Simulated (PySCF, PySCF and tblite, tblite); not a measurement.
# C₆H₁₁Cl: a path driven as ring inversion, and NMR exchange, part 2 of 2

PySCF and tblite. Atoms count from 0.

## 11. Shieldings, saddle of leg 2: BP86/pcSseg-1 in chloroform

The job: settings as JSON, then the geometry in Å.

```
{"job": {"kind": "nmr", "xc": "BP86", "basis": "pcSseg-1", "solvent": "chloroform", "pop": false}, "charge": 0, "multiplicity": 1}
Cl    -1.582916     2.035503    -1.437993
C     -0.814037     1.218726    -0.021204
C      0.707513     1.295890    -0.178071
C      1.330113    -0.033062    -0.578549
C      0.957697    -1.061067     0.479202
C     -0.526861    -1.390752     0.368833
C     -1.450706    -0.178172     0.114597
H     -1.113184     1.842255     0.824449
H      0.957435     2.069357    -0.905334
H      1.136776     1.599704     0.780584
H      2.413253     0.080784    -0.644324
H      0.959640    -0.349911    -1.554531
H      1.186296    -0.654824     1.467160
H      1.536765    -1.977610     0.354562
H     -0.848530    -1.904856     1.275822
H     -0.652576    -2.092621    -0.457767
H     -2.006445    -0.375951    -0.802409
H     -2.190232    -0.123394     0.914972
```

The log of the run:

```text
coarse grid: 14960 points
cycle   1  E = -695.3074205357  dE =  4.816e-01  |g| = 5.630e-01  |ddm| = 3.757e+00
cycle   2  E = -695.2032783909  dE =  1.041e-01  |g| = 8.549e-01  |ddm| = 1.298e+00
cycle   3  E = -695.3938858374  dE = -1.906e-01  |g| = 9.235e-02  |ddm| = 8.342e-01
cycle   4  E = -695.3957333725  dE = -1.848e-03  |g| = 2.894e-02  |ddm| = 1.322e-01
cycle   5  E = -695.3958759684  dE = -1.426e-04  |g| = 1.217e-02  |ddm| = 3.605e-02
cycle   6  E = -695.3959104244  dE = -3.446e-05  |g| = 3.295e-03  |ddm| = 1.264e-02
cycle   7  E = -695.3959129390  dE = -2.515e-06  |g| = 5.455e-04  |ddm| = 3.698e-03
final grid: 138088 points
cycle   8  E = -695.4524909430  dE = -7.982e-05  |g| = 7.737e-03  |ddm| = 4.365e-02
cycle   9  E = -695.4524740751  dE =  1.687e-05  |g| = 1.072e-02  |ddm| = 1.607e-02
cycle  10  E = -695.4525025939  dE = -2.852e-05  |g| = 1.617e-03  |ddm| = 1.044e-02
cycle  11  E = -695.4525031203  dE = -5.264e-07  |g| = 4.449e-04  |ddm| = 2.016e-03
cycle  12  E = -695.4525031667  dE = -4.643e-08  |g| = 1.146e-04  |ddm| = 4.913e-04
cycle  13  E = -695.4525031698  dE = -3.082e-09  |g| = 2.603e-05  |ddm| = 1.228e-04
cycle  14  E = -695.4525031700  dE = -1.651e-10  |g| = 4.235e-06  |ddm| = 3.204e-05
converged SCF energy = -695.4525031700

GIAO shielding tensors (ppm)
atom      isotropic    diamagn.    paramagn.     s11        s22        s33       span
  0 Cl     661.840    1146.850    -485.009    265.476    675.132   1044.913    779.437
  1 C      119.164     244.170    -125.006     83.052    116.975    157.465     74.413
  2 C      138.684     245.944    -107.260    118.944    139.969    157.138     38.193
  3 C      156.950     247.334     -90.383    149.337    157.703    163.811     14.473
  4 C      154.418     247.430     -93.011    141.953    159.176    162.125     20.171
  5 C      158.519     245.202     -86.683    146.912    163.262    165.384     18.473
  6 C      149.573     244.280     -94.708    118.901    155.359    174.458     55.557
  7 H       26.989      29.342      -2.353     23.289     26.007     31.670      8.382
  8 H       29.422      29.738      -0.316     24.341     30.135     33.790      9.449
  9 H       29.524      30.208      -0.685     25.314     28.311     34.946      9.632
 10 H       30.051      29.314       0.737     25.010     27.896     37.246     12.236
 11 H       30.264      30.472      -0.208     27.162     28.798     34.832      7.670
 12 H       30.755      30.938      -0.183     27.071     28.537     36.656      9.585
 13 H       29.883      29.299       0.584     25.459     27.560     36.629     11.171
 14 H       29.911      29.212       0.699     24.489     28.381     36.864     12.375
 15 H       29.793      29.714       0.079     24.607     28.978     35.793     11.186
 16 H       29.570      29.709      -0.140     23.586     31.539     33.585      9.999
 17 H       29.008      29.145      -0.137     23.512     29.172     34.340     10.828
```

It took 11 s on 1 thread of AMD EPYC 9R45, shared host; peak memory 0.76 GiB.

Key values: HOMO -6.83 eV, LUMO -0.47 eV; dipole 2.79 D.

## 12. Shieldings, end: BP86/pcSseg-1 in chloroform

The job: settings as JSON, then the geometry in Å.

```
{"job": {"kind": "nmr", "xc": "BP86", "basis": "pcSseg-1", "solvent": "chloroform", "pop": false}, "charge": 0, "multiplicity": 1}
Cl    -1.249785     0.978698    -2.001125
C     -0.862720     1.150684    -0.255935
C      0.640577     1.318247    -0.081283
C      1.390834     0.040149    -0.446012
C      0.874182    -1.136863     0.375332
C     -0.620183    -1.327113     0.135444
C     -1.386586    -0.059953     0.504619
H     -1.387611     2.056802     0.060516
H      0.992749     2.149149    -0.695379
H      0.828819     1.568614     0.966251
H      2.458830     0.182758    -0.271450
H      1.247491    -0.168857    -1.507532
H      1.053383    -0.948846     1.437022
H      1.412299    -2.045551     0.099724
H     -0.994454    -2.163894     0.728102
H     -0.791376    -1.556330    -0.917773
H     -2.450889    -0.191151     0.300769
H     -1.268926     0.141270     1.572837
```

The log of the run:

```text
coarse grid: 14960 points
cycle   1  E = -695.3239397804  dE =  5.079e-01  |g| = 5.670e-01  |ddm| = 3.754e+00
cycle   2  E = -695.2103726611  dE =  1.136e-01  |g| = 8.794e-01  |ddm| = 1.309e+00
cycle   3  E = -695.4114171306  dE = -2.010e-01  |g| = 9.873e-02  |ddm| = 8.568e-01
cycle   4  E = -695.4134506547  dE = -2.034e-03  |g| = 3.235e-02  |ddm| = 1.444e-01
cycle   5  E = -695.4136444692  dE = -1.938e-04  |g| = 1.272e-02  |ddm| = 3.899e-02
cycle   6  E = -695.4136840806  dE = -3.961e-05  |g| = 2.577e-03  |ddm| = 1.241e-02
cycle   7  E = -695.4136855566  dE = -1.476e-06  |g| = 6.071e-04  |ddm| = 3.050e-03
final grid: 138088 points
cycle   8  E = -695.4708038641  dE = -8.991e-05  |g| = 7.123e-03  |ddm| = 4.307e-02
cycle   9  E = -695.4707930083  dE =  1.086e-05  |g| = 9.142e-03  |ddm| = 1.420e-02
cycle  10  E = -695.4708131795  dE = -2.017e-05  |g| = 1.633e-03  |ddm| = 9.091e-03
cycle  11  E = -695.4708136878  dE = -5.083e-07  |g| = 4.112e-04  |ddm| = 2.052e-03
cycle  12  E = -695.4708137263  dE = -3.846e-08  |g| = 1.098e-04  |ddm| = 5.035e-04
cycle  13  E = -695.4708137290  dE = -2.741e-09  |g| = 3.062e-05  |ddm| = 1.119e-04
cycle  14  E = -695.4708137292  dE = -2.324e-10  |g| = 5.106e-06  |ddm| = 3.510e-05
converged SCF energy = -695.4708137292

GIAO shielding tensors (ppm)
atom      isotropic    diamagn.    paramagn.     s11        s22        s33       span
  0 Cl     796.024    1147.734    -351.710    549.955    786.250   1051.868    501.913
  1 C      113.412     247.760    -134.348     77.919    107.022    155.297     77.378
  2 C      142.343     247.102    -104.760    131.219    140.039    155.770     24.551
  3 C      157.054     246.844     -89.790    148.308    155.682    167.173     18.865
  4 C      150.770     247.103     -96.333    146.609    150.852    154.849      8.240
  5 C      157.046     246.845     -89.799    148.295    155.699    167.143     18.847
  6 C      142.332     247.114    -104.782    131.258    139.999    155.737     24.479
  7 H       26.950      29.833      -2.883     22.190     25.982     32.677     10.488
  8 H       29.656      29.541       0.115     25.325     28.099     35.543     10.218
  9 H       29.842      30.474      -0.632     26.311     27.451     35.764      9.452
 10 H       30.128      29.123       1.005     25.104     27.924     37.355     12.252
 11 H       29.591      30.118      -0.527     25.779     29.638     33.355      7.576
 12 H       30.441      30.561      -0.121     26.719     28.473     36.130      9.410
 13 H       29.862      29.104       0.757     25.309     27.686     36.590     11.282
 14 H       30.127      29.105       1.021     25.106     27.919     37.354     12.248
 15 H       29.593      30.109      -0.516     25.785     29.627     33.365      7.580
 16 H       29.655      29.531       0.124     25.321     28.101     35.543     10.222
 17 H       29.842      30.470      -0.628     26.310     27.456     35.761      9.451
```

Wall time 11 s (1 thread of AMD EPYC 9R45, shared host); peak memory 0.76 GiB.

This run: HOMO -6.86 eV, LUMO -0.05 eV; dipole 2.58 D.

## 13. Single-point energy, saddle of leg 1: BP86/pcSseg-1 in chloroform

The job: settings as JSON, then the geometry in Å.

```
{"job": {"kind": "sp", "xc": "BP86", "basis": "pcSseg-1", "solvent": "chloroform", "pop": false}, "charge": 0, "multiplicity": 1}
Cl    -1.878378     2.478073    -0.348177
C     -0.806227     1.140424     0.182612
C      0.547961     1.303227    -0.483221
C      1.462889     0.066367    -0.343498
C      0.894591    -1.203053     0.332595
C     -0.624404    -1.268677     0.571996
C     -1.402862    -0.202787    -0.189025
H     -0.736392     1.236402     1.269272
H      0.369653     1.493396    -1.543690
H      1.048210     2.184321    -0.078628
H      2.356999     0.360933     0.207016
H      1.796472    -0.205453    -1.345556
H      1.389511    -1.333307     1.295969
H      1.187607    -2.056129    -0.280960
H     -0.828511    -1.134589     1.636702
H     -0.995913    -2.256134     0.295234
H     -1.324104    -0.354854    -1.266667
H     -2.457103    -0.248162     0.088026
```

The log of the run:

```text
coarse grid: 14960 points
cycle   1  E = -695.3124106772  dE =  4.812e-01  |g| = 5.512e-01  |ddm| = 3.786e+00
cycle   2  E = -695.2156287478  dE =  9.678e-02  |g| = 8.286e-01  |ddm| = 1.268e+00
cycle   3  E = -695.3950966717  dE = -1.795e-01  |g| = 1.019e-01  |ddm| = 8.253e-01
cycle   4  E = -695.3973799059  dE = -2.283e-03  |g| = 3.299e-02  |ddm| = 1.541e-01
cycle   5  E = -695.3975804655  dE = -2.006e-04  |g| = 1.187e-02  |ddm| = 3.991e-02
cycle   6  E = -695.3976124977  dE = -3.203e-05  |g| = 3.271e-03  |ddm| = 1.265e-02
cycle   7  E = -695.3976149951  dE = -2.497e-06  |g| = 5.268e-04  |ddm| = 3.769e-03
final grid: 138088 points
cycle   8  E = -695.4545966211  dE = -8.112e-05  |g| = 7.601e-03  |ddm| = 4.589e-02
cycle   9  E = -695.4545791572  dE =  1.746e-05  |g| = 1.064e-02  |ddm| = 1.559e-02
cycle  10  E = -695.4546077646  dE = -2.861e-05  |g| = 1.748e-03  |ddm| = 1.054e-02
cycle  11  E = -695.4546083626  dE = -5.980e-07  |g| = 4.556e-04  |ddm| = 2.330e-03
cycle  12  E = -695.4546083564  dE =  6.134e-09  |g| = 1.133e-04  |ddm| = 5.066e-04
cycle  13  E = -695.4546083594  dE = -2.973e-09  |g| = 2.488e-05  |ddm| = 1.231e-04
cycle  14  E = -695.4546083867  dE = -2.732e-08  |g| = 4.655e-06  |ddm| = 3.135e-05
cycle  15  E = -695.4546083867  dE = -2.274e-13  |g| = 2.311e-06  |ddm| = 6.143e-06
converged SCF energy = -695.4546083867
```

Wall time 6.5 s (1 thread of AMD EPYC 9R45, shared host); peak memory 0.65 GiB.

In short: HOMO -6.86 eV, LUMO -0.24 eV; dipole 2.93 D.

**Single-point energy, minimum 1: BP86/pcSseg-1 in chloroform**

The job: settings as JSON, then the geometry in Å.

```
{"job": {"kind": "sp", "xc": "BP86", "basis": "pcSseg-1", "solvent": "chloroform", "pop": false}, "charge": 0, "multiplicity": 1}
Cl    -1.816918     2.480006    -0.324304
C     -0.762529     1.129208     0.206969
C      0.630702     1.295611    -0.400960
C      1.330060    -0.062915    -0.549486
C      0.902980    -1.008224     0.567781
C     -0.587266    -1.349818     0.438887
C     -1.379737    -0.199018    -0.198132
H     -0.730313     1.206128     1.296466
H      0.546336     1.768258    -1.380685
H      1.222158     1.957627     0.233637
H      2.410910     0.082168    -0.530805
H      1.075655    -0.513591    -1.510026
H      1.097549    -0.529031     1.529127
H      1.495643    -1.923444     0.532723
H     -0.992086    -1.574234     1.426981
H     -0.712546    -2.242090    -0.176087
H     -1.360771    -0.276844    -1.286272
H     -2.422515    -0.242671     0.118618
```

The log of the run:

```text
coarse grid: 14960 points
cycle   1  E = -695.3183798948  dE =  4.916e-01  |g| = 5.577e-01  |ddm| = 3.808e+00
cycle   2  E = -695.2118329807  dE =  1.065e-01  |g| = 8.569e-01  |ddm| = 1.285e+00
cycle   3  E = -695.4025946908  dE = -1.908e-01  |g| = 1.041e-01  |ddm| = 8.447e-01
cycle   4  E = -695.4049327521  dE = -2.338e-03  |g| = 3.450e-02  |ddm| = 1.543e-01
cycle   5  E = -695.4051543472  dE = -2.216e-04  |g| = 1.240e-02  |ddm| = 4.073e-02
cycle   6  E = -695.4051911562  dE = -3.681e-05  |g| = 3.299e-03  |ddm| = 1.323e-02
cycle   7  E = -695.4051936751  dE = -2.519e-06  |g| = 5.463e-04  |ddm| = 3.801e-03
final grid: 138088 points
cycle   8  E = -695.4614763378  dE = -9.302e-05  |g| = 7.243e-03  |ddm| = 5.155e-02
cycle   9  E = -695.4614615070  dE =  1.483e-05  |g| = 1.003e-02  |ddm| = 1.491e-02
cycle  10  E = -695.4614863397  dE = -2.483e-05  |g| = 1.816e-03  |ddm| = 1.005e-02
cycle  11  E = -695.4614869859  dE = -6.463e-07  |g| = 4.473e-04  |ddm| = 2.334e-03
cycle  12  E = -695.4614870321  dE = -4.616e-08  |g| = 1.126e-04  |ddm| = 5.004e-04
cycle  13  E = -695.4614870350  dE = -2.904e-09  |g| = 2.613e-05  |ddm| = 1.201e-04
cycle  14  E = -695.4614870352  dE = -1.662e-10  |g| = 4.669e-06  |ddm| = 3.176e-05
converged SCF energy = -695.4614870352
```

Wall time 5.6 s (1 thread of AMD EPYC 9R45, shared host); peak memory 0.64 GiB.

Key values: HOMO -6.89 eV, LUMO -0.25 eV; dipole 2.89 D.

## 14. Barriers, rates and exchange

The job: settings as JSON, then the geometry in Å.

```
{"job": {"smiles": "ClC1CCCCC1", "charge": 0, "mult": 1, "motion": "ring", "what": "6-membered ring", "atoms": [1, 2, 3, 4, 5, 6], "ring": [1, 2, 3, 4, 5, 6], "study": "path", "level": {"kind": "nmr", "xc": "BP86", "basis": "pcSseg-1", "solvent": "chloroform"}, "fields": [500, 600, 700], "first": 2, "seed": 993, "kind": "path"}, "charge": 0, "multiplicity": 1}
Cl    -1.857513     2.389681    -0.702026
C     -0.787272     1.175524     0.073753
C      0.569943     1.183607    -0.612172
C      1.480548     0.141996     0.036618
C      0.844937    -1.243103    -0.035621
C     -0.521860    -1.236372     0.642267
C     -1.435844    -0.197602    -0.006305
H     -0.690256     1.491851     1.116221
H      0.438280     0.948791    -1.670471
H      1.018142     2.176087    -0.539524
H      1.651046     0.409589     1.081895
H      2.446922     0.138081    -0.470202
H      1.494879    -1.975849     0.446159
H      0.728915    -1.534477    -1.081717
H     -0.400812    -1.001743     1.702275
H     -0.982630    -2.222743     0.567726
H     -1.600457    -0.455803    -1.054506
H     -2.405727    -0.181198     0.493972
```

The log of the run:

```text
stationary points (kcal/mol above the start)
  n  kind          group   xTB      DFT    lowest mode
  0  minimum      Cs       0.00     0.00     130.3
  1  saddle       C1      11.04    11.51    -229.0
  2  intermediate C1       5.49     6.85      88.6
  3  saddle       C1      11.15    12.66    -169.3
  4  minimum      Cs       0.49     0.29     130.2

GFN2-xTB energies: T/K, barrier G, reaction G (kcal/mol), k forward, k back (1/s)
 150.00    10.93     0.53   0.000403    0.00239
 200.00    10.93     0.55       5.13       20.4
 250.00    10.95     0.57   1.48e+03    4.7e+03
 298.15    11.01     0.60   5.73e+04   1.57e+05
 350.00    11.08     0.63   9.45e+05   2.33e+06
 400.00    11.18     0.66   7.03e+06    1.6e+07
 500.00    11.42     0.71   1.15e+08   2.36e+08

BP86/pcSseg-1 + D3(BJ), IEF-PCM chloroform energies: T/K, barrier G, reaction G (kcal/mol), k forward, k back (1/s)
 150.00    12.44     0.33   4.61e-06   1.38e-05
 200.00    12.44     0.35      0.202      0.482
 250.00    12.46     0.37        120        252
 298.15    12.51     0.39   7.26e+03   1.41e+04
 350.00    12.59     0.42   1.68e+05   3.08e+05
 400.00    12.69     0.45   1.58e+06    2.8e+06
 500.00    12.93     0.51   3.59e+07      6e+07
```

Barriers by level (kcal/mol; entropies in cal/(mol K)). Zero-point and thermal terms come from xTB in every row. ΔG‡ leaves symmetry out; the rate counts equivalent paths (a factor of 2) and all 2 saddles; effective ΔG‡, where given, is the barrier that would give that rate by Eyring's equation alone:

| level | ΔE‡ | with zero-point | ΔH‡ | ΔS‡ | ΔG‡ (298 K) | ΔE of reaction | k at 298 K (1/s) | effective ΔG‡ |
| --- | --- | --- | --- | --- | --- | --- | --- | --- |
| GFN2-xTB | 11.15 | 11.08 | 10.84 | -0.6 | 11.01 | 0.50 | 5.7e+04 | 10.96 |
| BP86/pcSseg-1 + D3(BJ), IEF-PCM chloroform | 12.66 | 12.59 | 12.35 | -0.6 | 12.51 | 0.29 | 7.3e+03 | 12.19 |

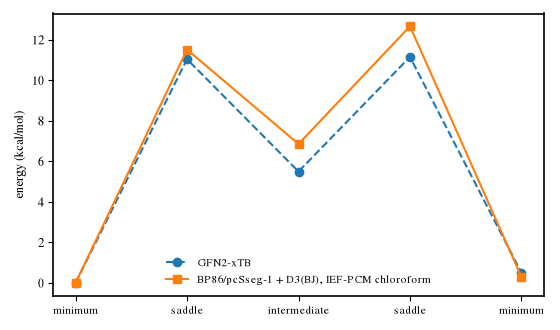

The xTB stationary points, at both levels.

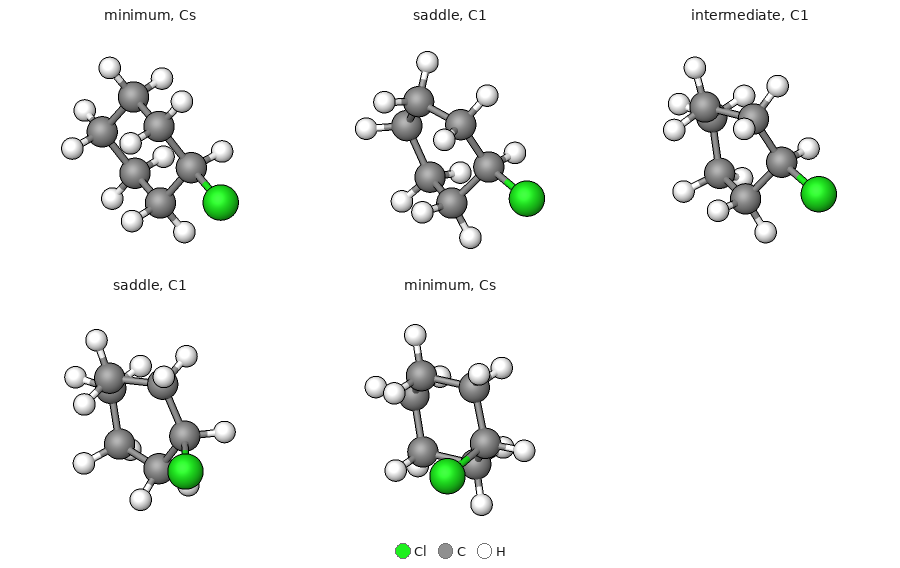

The stationary points in order.

Sites that the driver pairs across this motion, and where their lines would merge (no couplings; faster rotations, inversion at nitrogen or exchange between molecules can average them sooner):

| nucleus | sites: shielding (ppm) | proton frequency (MHz) | spread (Hz) | coalescence (K) | lines at 298 K |
| --- | --- | --- | --- | --- | --- |
| 13C | C3, C5: 149.8; C3, C5 (end): 157.1 | 700 | 1279 | 276 | – |
| 13C | C2, C6: 138.4; C2, C6 (end): 142.3 | 700 | 699 | 268 | – |
| 1H | H7: 27.70; H7 (end): 26.95 | 700 | 529 | 265 | – |
| 1H | H13: 30.50; H13 (end): 29.86 | 700 | 449 | 264 | – |
| 1H | H8, H16: 30.15; H8, H16 (end): 29.66 | 700 | 348 | 261 | – |
| 1H | H12: 29.99; H12 (end): 30.44 | 700 | 314 | 260 | – |
| 1H | H9, H17: 29.42; H9, H17 (end): 29.84 | 700 | 294 | 259 | – |
| 13C | C4: 151.8; C4 (end): 150.8 | 700 | 190 | 254 | – |

Rows that set an atom against itself at the end compare its shielding in the two forms.

## 15. What came out

The summary covers parts 1 to 2.

| quantity | value |
| --- | --- |
| barrier (BP86/pcSseg-1 + D3(BJ), IEF-PCM chloroform) | ΔE‡ 12.7, ΔG‡(298 K) 12.5 kcal/mol |
| barrier (GFN2-xTB) | ΔE‡ 11.2 kcal/mol |
| rate at 298 K | 7.3e+03 s⁻¹ |
| end of the path | 0.3 kcal/mol from the start |

In words: DFT puts the top 12.7 kcal/mol above the start (xTB: 11.2); the rate from the DFT barrier is 7.3e+03 s⁻¹ at 298 K. An error of 1.4 kcal/mol changes that rate tenfold.
